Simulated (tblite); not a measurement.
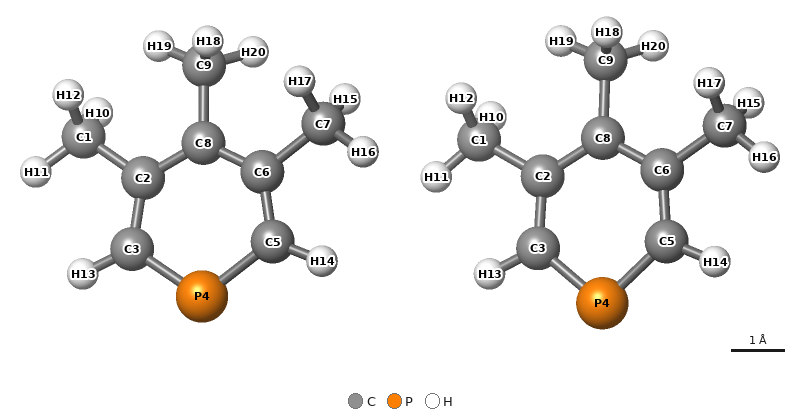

Two geometries of C$_{8}$H$_{11}$P, drawn at one scale. One is the start of a relaxation, the other its converged end. A ball-and-stick model, seen at a tilt.

All numbers below come from tblite, GFN2-xTB geometry optimisation, gas phase. 

Which one is relaxed?

Answer. The right one is the relaxed one. The energy falls by 79.3 kJ/mol in 28 geometry steps. H17 moves most after the best rigid fit: 0.20 Å. By element the largest moves are H 0.20 Å, P 0.13 Å, C 0.13 Å. Some distances before and after: C1–H11 1.134 → 1.087 Å, C6–C8 1.358 → 1.402 Å, C1–H12 1.121 → 1.089 Å, C2–C8 1.378 → 1.400 Å. Among the angles between lasting bonds that change: C3–P4–C5 111.3° → 99.1°, P4–C5–C6 114.7° → 126.4°, C2–C3–P4 115.8° → 126.9°.

The GFN2-xTB geometry optimisation behind this (20 atoms in its input) needed 0.19 s on one thread of Intel Xeon 6975P-C, with a peak memory of 0.18 GiB. The host was shared with other jobs, which can slow a run.
